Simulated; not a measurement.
**Dielectric response of SrGeO3 (001), SrO faces films**

How well do thin perovskite SrGeO3 (001), SrO faces films screen a perpendicular field?

Main program and level: unnamed code; plane-wave DFT, PBE, built-in PAW (set soft_1); PAW set soft_1, in the first sound run; inputs show where later runs differ.

## 1. Starting point

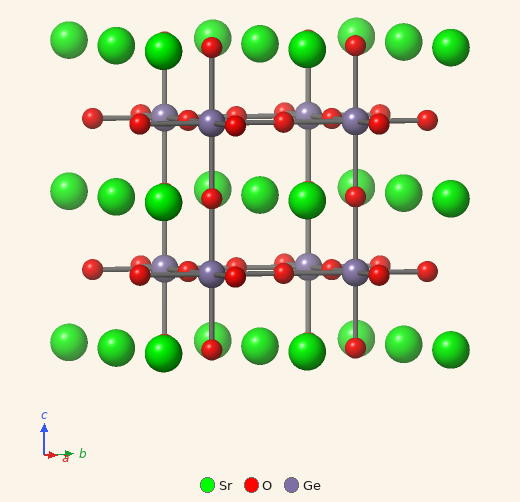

The starting structure, seen from the side, with the c axis up (strontium green, oxygen red, germanium purple). 2×2×1 cells are drawn. Some periodic images of atoms are drawn too.

The cell holds 12 atoms: 3 Sr, 7 O and 2 Ge. Cell: a = 3.800 Å, b = 3.800 Å, c = 25.600 Å, α = 90.0°, β = 90.0°, γ = 90.0°. It derives from SrGeO3 (perovskite SrGeO3). Vacuum lies along c.

## 2. Relaxation, 12 atoms, units 2

The structure is relaxed first, because levels and dipoles at a surface follow the positions of the outer atoms.

input.yaml reads:

```yaml
crystal:
  lattice:
    - [3.8, 0.0, 0.0]
    - [0.0, 3.8, 0.0]
    - [0.0, 0.0, 25.6]
  atoms:
    - { symbol: Sr, position: [0.0, 0.0, 0.3515625] }
    - { symbol: O, position: [0.5, 0.5, 0.3515625] }
    - { symbol: Ge, position: [0.5, 0.5, 0.42578125] }
    - { symbol: O, position: [0.0, 0.5, 0.42578125] }
    - { symbol: O, position: [0.5, 0.0, 0.42578125] }
    - { symbol: Sr, position: [0.0, 0.0, 0.5] }
    - { symbol: O, position: [0.5, 0.5, 0.5] }
    - { symbol: Ge, position: [0.5, 0.5, 0.57421875] }
    - { symbol: O, position: [0.0, 0.5, 0.57421875] }
    - { symbol: O, position: [0.5, 0.0, 0.57421875] }
    - { symbol: Sr, position: [0.0, 0.0, 0.6484375] }
    - { symbol: O, position: [0.5, 0.5, 0.6484375] }
kpoints:
  mp_grid: { grid: [10, 10, 1] }
hamiltonian:
  xc: pbe
  pseudopotentials: { kind: paw, paw: { folder: soft_1 } }
scf:
  occupations: { method: fermi_dirac, width: 0.03 }
  convergence: { dr2_threshold: 1.0e-09 }
efield:
  axis: 3
  dipole_correction: true
  ramp_position: 0.97
  ramp_width: 0.06
relax:
  f_tol: 0.003
  max_steps: 100
output:
  eigenvalues: true
  write_potential: true
  write_density: true
  volumetric_format: npy
```

The run is started by

```
> dft run input.yaml --threads 4 --pin off --max-ram 8192MiB --backend cpu --events-out ev --progress --plain --runs-dir out
```

Numbers of over 12 decimals in the logs are rounded to 6 here.

The program printed:

```text
Engine: dft, x86_64-unknown-linux-gnu
Pseudopotentials: kind: paw
Pseudopotential: Sr, paw, valence charge 10, recommended cutoff 420 eV (normal), soft_1/Sr.paw
Pseudopotential: O, paw, valence charge 6, recommended cutoff 420 eV (normal), soft_1/O.paw
Pseudopotential: Ge, paw, valence charge 14, recommended cutoff 420 eV (normal), soft_1/Ge.paw
Functional definition: PBE
  parameter kappa = 0.804
  parameter beta = 0.066725
  exchange = pbe_x(kappa = kappa, mu = beta*pi^2/3)
  correlation = pbe_c(beta = beta)
Crystal: 12 atoms, lattice volume = 369.664 Å³
Basis set: ecut = 420 eV, 7229 PW (Γ), exchange–correlation on 54×54×360 points (8 copies of the dense FFT grid, shifted against one another)
Bands: 62, of which v1, the nominal top of the filled ones, is band 50 counted from 1 (49 counted from 0)
Symmetry: 8 space group operations
k-points: 21 of 100
Non-local potential: Sr, projectors of the file, l = 0: 3, l = 1: 2, l = 2: 2
Non-local potential: O, projectors of the file, l = 0: 2, l = 1: 2, l = 2: 1
Non-local potential: Ge, projectors of the file, l = 0: 2, l = 1: 2, l = 2: 3, l = 3: 1
PAW form: soft (Blöchl's): semilocal exchange-correlation on the pseudo side does not see the compensation charge
PAW one-centre angular grid: Sr, 110 points (default); XC on 64 Gauss nodes
PAW one-centre angular grid: O, 110 points (default); XC on 64 Gauss nodes
PAW one-centre angular grid: Ge, 590 points (default); XC on 64 Gauss nodes
Initial density: superposition of atomic densities (neutral atoms: chi_scale 0, normalization atom)
Initial wavefunctions: pseudopotential atomic-orbital guess
Functional: x = pbe(κ = 0.804, μ = 0.219515), c = pbe(β = 0.066725)
SCF iter   1: F=—  HF=-23216.431498 eV  |F-HF|=—  |Δ(HF+E_count)|=         —  Δρ=1.02e-1  dr2=4.15e1  ethr=3.10e-3  p=0.000 e·Å  D=4.33e-14 V/Å  ΔV_dip=-0.00 eV  dr2_dipole=1.36e-8  V_vac-E_F(+/−)=10.31/10.31 eV  ⟨swp⟩=12.4  Hψ=8033  notcnv=0  defer=16
efield: sawtooth ramp at fractional position 0.9700 (set: `efield.ramp_position`, or a place that a band, a saddle search or an elastic batch's reference lends), width 0.0600; the density the first Hamiltonian is built on has a dipole p = 0.000 e·Å; the dipole correction subtracts the counter field D = 4.33e-14 V/Å, which shifts the + side's vacuum level by -0.00 eV against the − side's; the planar-averaged density in the ramp window peaks in size at 1.2e-7 e/Å³
preconditioner: auto → Resta (q_TF=auto, 2.194 Å⁻¹)  ε∞=2.0  [insulator: Δε(μ)=4.242 eV  Ē_g=19.142 eV  σ=0.030 eV  W_gap=1.00  n_scr=60 (ndim 8)  ℏωp=18.7 eV  f_vac=0.536  D(μ)=0.00/eV (n_scr^D=0)  ε∞_Penn≈2.0  vacuum switching on, ρ_ref=2.7e-2 e/Å³]
SCF iter   2: F=—  HF=-23204.939526 eV  |F-HF|=—  |Δ(HF+E_count)|=    1.15e1  Δρ=4.74e-2  dr2=3.97e0  ethr=3.10e-3  p=0.000 e·Å  D=2.96e-5 V/Å  ΔV_dip=-0.00 eV  dr2_dipole=1.31e-8  V_vac-E_F(+/−)=4.04/4.04 eV  ⟨swp⟩=5.7  Hψ=3338  notcnv=0  defer=118
SCF iter   3: F=—  HF=-23204.050995 eV  |F-HF|=—  |Δ(HF+E_count)|=   8.89e-1  Δρ=1.61e-2  dr2=8.12e-1  ethr=3.10e-3  p=0.000 e·Å  D=5.69e-6 V/Å  ΔV_dip=-0.00 eV  dr2_dipole=2.19e-9  V_vac-E_F(+/−)=3.53/3.53 eV  ⟨swp⟩=4.3  Hψ=2607  notcnv=0  defer=124
SCF iter   4: F=—  HF=-23204.030418 eV  |F-HF|=—  |Δ(HF+E_count)|=   2.06e-2  Δρ=1.42e-2  dr2=6.78e-1  ethr=8.12e-4  p=-0.000 e·Å  D=-1.82e-5 V/Å  ΔV_dip=0.00 eV  dr2_dipole=1.18e-8  V_vac-E_F(+/−)=2.38/2.38 eV  ⟨swp⟩=7.3  Hψ=3237  notcnv=0  defer=132
SCF iter   5: F=—  HF=-23203.898204 eV  |F-HF|=—  |Δ(HF+E_count)|=   1.32e-1  Δρ=1.91e-3  dr2=1.32e-2  ethr=6.78e-4  p=-0.000 e·Å  D=-3.78e-6 V/Å  ΔV_dip=0.00 eV  dr2_dipole=1.76e-10  V_vac-E_F(+/−)=1.90/1.90 eV  ⟨swp⟩=5.8  Hψ=2187  notcnv=0  defer=143
SCF iter   6: F=—  HF=-23203.899850 eV  |F-HF|=—  |Δ(HF+E_count)|=   1.65e-3  Δρ=9.37e-4  dr2=5.82e-3  ethr=1.32e-5  p=-0.000 e·Å  D=-7.63e-8 V/Å  ΔV_dip=0.00 eV  dr2_dipole=1.42e-11  V_vac-E_F(+/−)=2.10/2.10 eV  ⟨swp⟩=4.6  Hψ=2347  notcnv=0  defer=144
SCF iter   7: F=—  HF=-23203.898944 eV  |F-HF|=—  |Δ(HF+E_count)|=   9.05e-4  Δρ=3.51e-4  dr2=7.15e-4  ethr=5.82e-6  p=0.000 e·Å  D=3.15e-7 V/Å  ΔV_dip=-0.00 eV  dr2_dipole=3.55e-12  V_vac-E_F(+/−)=2.03/2.03 eV  ⟨swp⟩=2.9  Hψ=1646  notcnv=0  defer=144
SCF iter   8: F=—  HF=-23203.898959 eV  |F-HF|=—  |Δ(HF+E_count)|=   1.45e-5  Δρ=2.20e-4  dr2=1.54e-4  ethr=7.15e-7  p=-0.000 e·Å  D=-6.17e-7 V/Å  ΔV_dip=0.00 eV  dr2_dipole=2.64e-11  V_vac-E_F(+/−)=2.00/2.00 eV  ⟨swp⟩=2.5  Hψ=1934  notcnv=0  defer=142
SCF iter   9: F=—  HF=-23203.898935 eV  |F-HF|=—  |Δ(HF+E_count)|=   2.40e-5  Δρ=4.25e-5  dr2=9.72e-6  ethr=1.54e-7  p=0.000 e·Å  D=2.07e-7 V/Å  ΔV_dip=-0.00 eV  dr2_dipole=1.43e-12  V_vac-E_F(+/−)=2.00/2.00 eV  ⟨swp⟩=2.1  Hψ=1914  notcnv=0  defer=140
SCF iter  10: F=—  HF=-23203.898874 eV  |F-HF|=—  |Δ(HF+E_count)|=   6.05e-5  Δρ=1.49e-5  dr2=6.67e-7  ethr=9.72e-9  p=-0.000 e·Å  D=-5.13e-7 V/Å  ΔV_dip=0.00 eV  dr2_dipole=6.80e-12  V_vac-E_F(+/−)=2.00/2.00 eV  ⟨swp⟩=2.0  Hψ=2149  notcnv=0  defer=140
SCF iter  11: F=—  HF=-23203.898436 eV  |F-HF|=—  |Δ(HF+E_count)|=   4.38e-4  Δρ=4.95e-6  dr2=7.13e-8  ethr=6.67e-10  p=0.000 e·Å  D=1.87e-7 V/Å  ΔV_dip=-0.00 eV  dr2_dipole=1.27e-12  V_vac-E_F(+/−)=2.00/2.00 eV  ⟨swp⟩=2.0  Hψ=2289  notcnv=0  defer=140
SCF iter  12: F=—  HF=-23203.898436 eV  |F-HF|=—  |Δ(HF+E_count)|=   2.69e-8  Δρ=1.78e-6  dr2=8.08e-9  ethr=7.13e-11  p=-0.000 e·Å  D=-1.64e-7 V/Å  ΔV_dip=0.00 eV  dr2_dipole=1.16e-12  V_vac-E_F(+/−)=2.00/2.00 eV  ⟨swp⟩=2.2  Hψ=2157  notcnv=0  defer=140
SCF iter  13: F=—  HF=-23203.898436 eV  |F-HF|=—  |Δ(HF+E_count)|=   4.54e-9  Δρ=1.14e-6  dr2=4.21e-9  ethr=8.08e-12  p=0.000 e·Å  D=2.12e-7 V/Å  ΔV_dip=-0.00 eV  dr2_dipole=2.12e-12  V_vac-E_F(+/−)=2.00/2.00 eV  ⟨swp⟩=2.1  Hψ=1942  notcnv=0  defer=140
iter 14 did not close the SCF: its close was put off until two iterations running show no level that it waits for move by more than its bar (scf_convergence_deferred on its scf_iter line)
SCF iter  14: F=-23203.898436 eV  HF=-23203.898436 eV  |F-HF|=3.09e-10  |Δ(HF+E_count)|=  6.69e-10  Δρ=4.24e-7  dr2=6.00e-10  ethr=1.00e-12  p=-0.000 e·Å  D=-4.75e-8 V/Å  ΔV_dip=0.00 eV  dr2_dipole=1.03e-13  V_vac-E_F(+/−)=2.00/2.00 eV  ⟨swp⟩=27.2  Hψ=14411  notcnv=0
iter 15 did not close the SCF: its close was put off until two iterations running show no level that it waits for move by more than its bar (scf_convergence_deferred on its scf_iter line)
[...]
SCF iter  10: F=-23204.079900 eV  HF=-23204.079900 eV  |F-HF|=5.09e-10  |Δ(HF+E_count)|=   4.87e-9  Δρ=4.40e-7  dr2=4.53e-10  ethr=1.00e-12  p=0.000 e·Å  D=1.22e-8 V/Å  ΔV_dip=-0.00 eV  dr2_dipole=2.25e-15  V_vac-E_F(+/−)=2.82/2.82 eV  ⟨swp⟩=22.7  Hψ=11615  notcnv=0
SCF 3 converged in 10 iterations: F = -23204.079900 eV  dr2 = 4.53e-10
relax step   3: F+E_penalty+E_count = -23204.07989982 eV  Δ(F+E_penalty+E_count) = -1.357e-1 eV  max|allowed force component| = 4.619e-1 eV/Å  Δτ_max = 0.0936 Å  (10 SCF iters, accepted)
[...]
relax step   4: F+E_penalty+E_count = -23204.09933960 eV  Δ(F+E_penalty+E_count) = -1.944e-2 eV  max|allowed force component| = 6.541e-2 eV/Å  Δτ_max = 0.0374 Å  (10 SCF iters, accepted)
[...]
relax step   5: F+E_penalty+E_count = -23204.10111203 eV  Δ(F+E_penalty+E_count) = -1.772e-3 eV  max|allowed force component| = 4.802e-2 eV/Å  Δτ_max = 0.0138 Å  (9 SCF iters, accepted)
SCF iter   1: F=—  HF=-23204.101791 eV  |F-HF|=—  |Δ(HF+E_count)|=         —  Δρ=2.36e-4  dr2=2.10e-4  ethr=3.22e-6  p=-0.000 e·Å  D=-1.37e-8 V/Å  ΔV_dip=0.00 eV  dr2_dipole=4.70e-17  V_vac-E_F(+/−)=2.77/2.77 eV  ⟨swp⟩=2.6  Hψ=2565  notcnv=0  defer=126
efield: sawtooth ramp at fractional position 0.9700 (set: `efield.ramp_position`, or a place that a band, a saddle search or an elastic batch's reference lends), width 0.0600; the density the first Hamiltonian is built on has a dipole p = -0.000 e·Å; the dipole correction subtracts the counter field D = -1.37e-8 V/Å, which shifts the + side's vacuum level by +0.00 eV against the − side's; the planar-averaged density in the ramp window peaks in size at 1.5e-7 e/Å³
preconditioner: auto → Resta (q_TF=auto, 2.194 Å⁻¹)  ε∞=2.2  [insulator: Δε(μ)=1.653 eV  Ē_g=17.356 eV  σ=0.030 eV  W_gap=1.00  n_scr=60 (ndim 8)  ℏωp=18.7 eV  f_vac=0.585  D(μ)=0.00/eV (n_scr^D=0)  ε∞_Penn≈2.2  vacuum switching on, ρ_ref=2.2e-2 e/Å³]
SCF iter   2: F=—  HF=-23204.101766 eV  |F-HF|=—  |Δ(HF+E_count)|=   2.44e-5  Δρ=1.36e-4  dr2=2.90e-5  ethr=2.10e-7  p=-0.000 e·Å  D=-1.10e-8 V/Å  ΔV_dip=0.00 eV  dr2_dipole=1.02e-14  V_vac-E_F(+/−)=2.75/2.75 eV  ⟨swp⟩=2.0  Hψ=1889  notcnv=0  defer=125
SCF iter   3: F=—  HF=-23204.101761 eV  |F-HF|=—  |Δ(HF+E_count)|=   5.58e-6  Δρ=5.27e-5  dr2=8.09e-6  ethr=2.90e-8  p=-0.000 e·Å  D=-4.38e-8 V/Å  ΔV_dip=0.00 eV  dr2_dipole=1.57e-14  V_vac-E_F(+/−)=2.75/2.75 eV  ⟨swp⟩=2.0  Hψ=1903  notcnv=0  defer=125
SCF iter   4: F=—  HF=-23204.101328 eV  |F-HF|=—  |Δ(HF+E_count)|=   4.33e-4  Δρ=2.59e-5  dr2=1.80e-6  ethr=8.09e-9  p=-0.000 e·Å  D=-9.38e-9 V/Å  ΔV_dip=0.00 eV  dr2_dipole=2.44e-14  V_vac-E_F(+/−)=2.75/2.75 eV  ⟨swp⟩=2.2  Hψ=1885  notcnv=0  defer=125
SCF iter   5: F=—  HF=-23204.101328 eV  |F-HF|=—  |Δ(HF+E_count)|=   1.70e-7  Δρ=6.80e-6  dr2=1.01e-7  ethr=1.80e-9  p=-0.000 e·Å  D=-4.10e-8 V/Å  ΔV_dip=0.00 eV  dr2_dipole=1.14e-14  V_vac-E_F(+/−)=2.75/2.75 eV  ⟨swp⟩=2.0  Hψ=1888  notcnv=0  defer=125
SCF iter   6: F=—  HF=-23204.101328 eV  |F-HF|=—  |Δ(HF+E_count)|=   9.49e-9  Δρ=3.61e-6  dr2=4.09e-8  ethr=1.01e-10  p=-0.000 e·Å  D=-8.44e-9 V/Å  ΔV_dip=0.00 eV  dr2_dipole=1.02e-14  V_vac-E_F(+/−)=2.75/2.75 eV  ⟨swp⟩=2.6  Hψ=1926  notcnv=0  defer=125
SCF iter   7: F=—  HF=-23204.101328 eV  |F-HF|=—  |Δ(HF+E_count)|=   5.71e-9  Δρ=9.30e-7  dr2=2.06e-9  ethr=4.09e-11  p=-0.000 e·Å  D=-2.46e-8 V/Å  ΔV_dip=0.00 eV  dr2_dipole=3.83e-15  V_vac-E_F(+/−)=2.75/2.75 eV  ⟨swp⟩=2.0  Hψ=1875  notcnv=0  defer=125
SCF iter   8: F=-23204.101328 eV  HF=-23204.101328 eV  |F-HF|=2.66e-10  |Δ(HF+E_count)|=  7.64e-11  Δρ=3.40e-7  dr2=2.36e-10  ethr=1.00e-12  p=-0.000 e·Å  D=-1.28e-8 V/Å  ΔV_dip=0.00 eV  dr2_dipole=4.99e-19  V_vac-E_F(+/−)=2.75/2.75 eV  ⟨swp⟩=18.0  Hψ=9979  notcnv=0
SCF 6 converged in 8 iterations: F = -23204.101328 eV  dr2 = 2.36e-10
relax step   6: F+E_penalty+E_count = -23204.10132767 eV  Δ(F+E_penalty+E_count) = -2.156e-4 eV  max|allowed force component| = 1.920e-3 eV/Å  Δτ_max = 0.0037 Å  (8 SCF iters, accepted)
WARN: The output density's exchange-correlation potential varies sharply where the density is thin. Do not read a vacuum level from v_tot or v_xc, or from such a field of the output density. On a cell that repeats whose density bears no net charge and no dipole along the vacuum's axis use v_es (v_loc + v_h of the components); under efield.dipole_correction with no amplitude use v_es + v_field, which holds any externa [...]
SCF converged after 8 iterations
Free energy (F): -23204.101328 eV
Harris-Foulkes:  -23204.101328 eV  (|F-HF|=2.66e-10)
Internal energy: -23204.101328 eV  (E = F + TS)
E sigma→0 (E₀):  -23204.101328 eV
Fermi energy:    2.602455 eV
Dipole field:    D = -0.000000 V/Å  (p = -0.000000 e·Å, saw-weighted, corrected)
Work function:   Φ+ = 2.7451 eV   Φ− = 2.7451 eV
Levels:          The Fermi level and band energies are counted from a zero that moves with the ramp; work functions are not
--- Per-component energies (eV) ---
  E_band       = -1105.831993
  E_kinetic    = 2079.833452
  E_local      = -120119.292198  (includes V_loc(G=0)·N_el)
  E_nonlocal   = 1519.432214
  E_hartree    = 58853.777807
  E_xc         = -1175.249224
  E_vxc        = -1244.444723  (∫ρ·V_xc dr)
  E_paw        = -13257.524570  (= ΣΔE_a)
  E_vpaw       = -1048.921360  (= ΣTr[D̂ρ^β])
  E_aug_tail   = 0.005424  (compensation charges beyond the density's cutoff)
  E_efield     = 0.000000  (sawtooth field / dipole correction)
  E_vefield    = -0.000000  (∫n·V_field dr)
  E_ewald      = 48894.915768
  E_smearing   = -0.000000  (= −TS)
  E_closure    = -0.000000  (closes the sum)
  Σ components = -23204.101328   (vs F -23204.101328, Δ=0.00e0)
--- Forces (eV/Å), atoms counted from 1 ---
  atom   1  Sr     0.00000000    -0.00000000     0.00013584
  atom   2  O     -0.00000000     0.00000000    -0.00178147
  atom   3  Ge     0.00000000     0.00000000     0.00192021
  atom   4  O     -0.00000000     0.00000000    -0.00031683
  atom   5  O      0.00000000     0.00000000    -0.00031683
  atom   6  Sr     0.00000000     0.00000000     0.00000023
  atom   7  O     -0.00000000    -0.00000000    -0.00000024
  atom   8  Ge    -0.00000000    -0.00000000    -0.00191993
  atom   9  O      0.00000000    -0.00000000     0.00031667
  atom  10  O     -0.00000000     0.00000000     0.00031667
  atom  11  Sr    -0.00000000     0.00000000    -0.00013570
  atom  12  O      0.00000000     0.00000000     0.00178135
  max |Σ_I F_I| component: 3.29e-8 eV/Å
--- Band table (eV; the first three rows and the last of 21) ---
  k-point 0: bands = [... 46 lower, 1.2615, 1.2615, 1.3807, 1.3807, 3.3765, 4.3560, 4.7212, 5.5904, ... 8 higher]
  k-point 1: bands = [... 46 lower, 1.1911, 1.1968, 1.3257, 1.3642, 3.6552, 4.4691, 4.8096, 5.6893, ... 8 higher]
  k-point 2: bands = [... 46 lower, 1.0310, 1.1840, 1.3700, 1.4148, 4.3449, 4.7929, 5.0886, 5.9860, ... 8 higher]
  k-point 20: bands = [... 46 lower, 1.6601, 1.6942, 1.6942, 1.6964, 7.3833, 7.3833, 7.6594, 7.6594, ... 8 higher]
--- Relaxed structure (6 steps of the walk, 6 accepted, 0 SCFs on fresh bases) ---
  F+E_penalty+E_count = -23204.10132767 eV   max|allowed force component| = 1.920e-3 eV/Å
  atoms:
    - { symbol: Sr, position: [2.879975764092807e-18, 0, 0.353763] }
    - { symbol: O, position: [0.500000, 0.500000, 0.347932] }
    - { symbol: Ge, position: [0.500000, 0.500000, 0.422657] }
    - { symbol: O, position: [-2.345654633515578e-18, 0.500000, 0.423989] }
    - { symbol: O, position: [0.500000, 0.0, 0.423989] }
    - { symbol: Sr, position: [0, 0, 0.500000] }
    - { symbol: O, position: [0.500000, 0.500000, 0.500000] }
    - { symbol: Ge, position: [0.500000, 0.500000, 0.577343] }
    - { symbol: O, position: [2.3456548685648164e-18, 0.500000, 0.576011] }
    - { symbol: O, position: [0.500000, 0, 0.576011] }
    - { symbol: Sr, position: [-2.8799763202167396e-18, 0, 0.646237] }
    - { symbol: O, position: [0.500000, 0.500000, 0.652068] }
```

It took 94 s on 4 threads of AMD EPYC 7B13 (Zen 3), shared host; peak memory 1 GiB.

The steps of the relaxation:

```tsv
step	energy less that of the first step (eV)	largest force component (eV/Å)
1	0.0000	1.0479
2	-0.0458	1.1923
3	-0.1815	0.4619
4	-0.2009	0.0654
5	-0.2027	0.0480
6	-0.2029	0.0019
```

The run keeps the 8 symmetry operations that it works with, so distortions that break them were not tested.

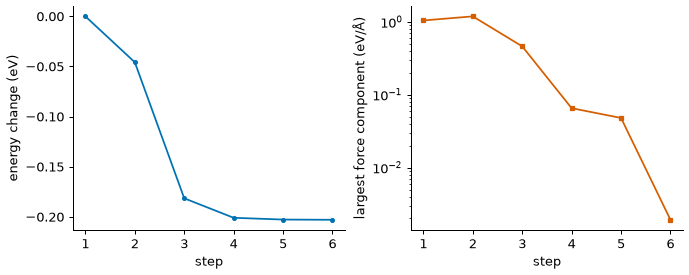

Energy and largest force along the relaxation.

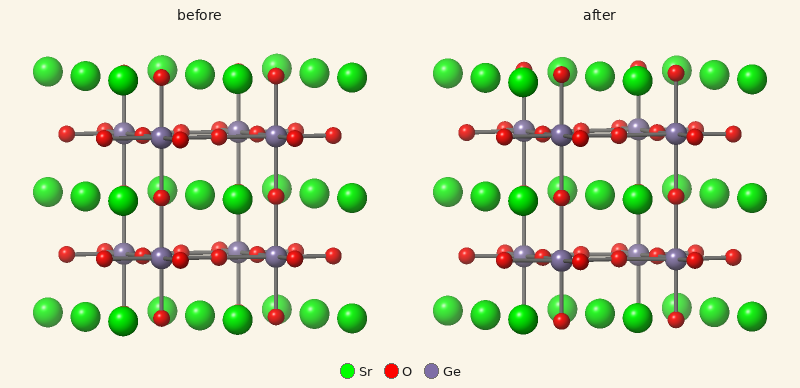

Before and after, at one scale.

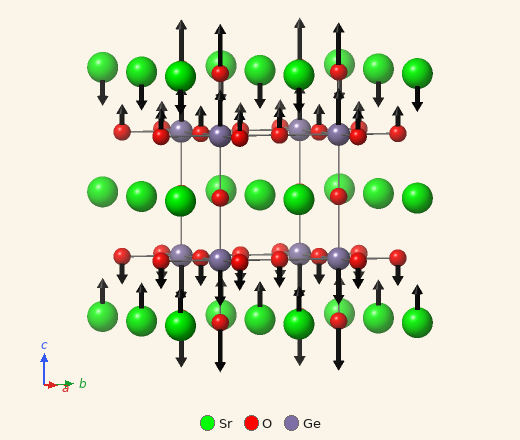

Displacements in the relaxation, exaggerated; the longest in the cell stands for 0.09 Å. 2×2×1 cells are drawn. Some periodic images of atoms are drawn too.

The atoms that moved most (Å):

```tsv
atom	dx	dy	dz	length
O12	0.000	0.000	0.093	0.093
O2	0.000	0.000	-0.093	0.093
Ge8	0.000	0.000	0.080	0.080
Ge3	0.000	0.000	-0.080	0.080
Sr11	0.000	0.000	-0.056	0.056
Sr1	0.000	0.000	0.056	0.056
O9	0.000	0.000	0.046	0.046
O10	0.000	0.000	0.046	0.046
```

This step gave:

```
gap on the k-mesh             : 1.648 eV
dipole along the normal       : -2.48e-8 e·Å
ionisation energy, upper face : 3.619 eV
electron affinity, upper face : 1.971 eV
```

Running mean over 3.8 Å of the planar mean; the ramp of the sawtooth is left out. Table of electron's electrostatic potential energy less the Fermi level by z:

```tsv
z (Å)	electron's electrostatic potential energy less the Fermi level (eV)
4	2.74
6	2.63
8	-3.18
10	-7.39
12	-7.17
14	-7.34
16	-7.15
18	-2.44
20	2.71
22	2.74
```

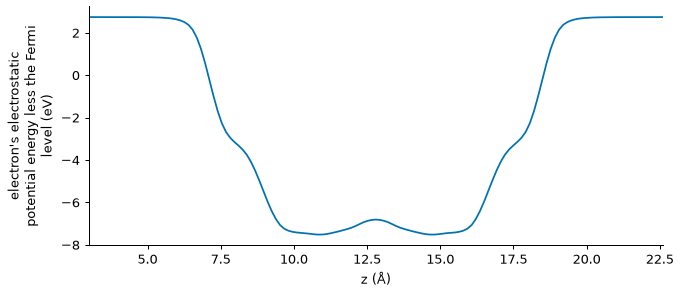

Electron's electrostatic potential energy less the Fermi level, plotted against z.

The relaxation took 6 steps and lowered the energy by 0.20 eV; the largest force on the free atoms ends at 0.0019 eV/Å.

The gap is 1.65 eV, with the valence edge 3.62 eV and the conduction edge 1.97 eV under the upper vacuum level.

(Continued in part 2 of 4.)

[Logs are printed without paths, hosts, clocks, repeated set-up lines and the standing remarks that a program may print on its own settings, such as how far it seeks lower states.]

[Hosts, paths, dates, database ids (printed as entryN), source tags and the programs' standing remarks are cut or masked in the printed files.]

[Maps of the electrostatic potential energy from the program leave out the sawtooth potential of an applied field or a dipole correction, so their vacuum need not be flat; planar profiles and work functions include it.]
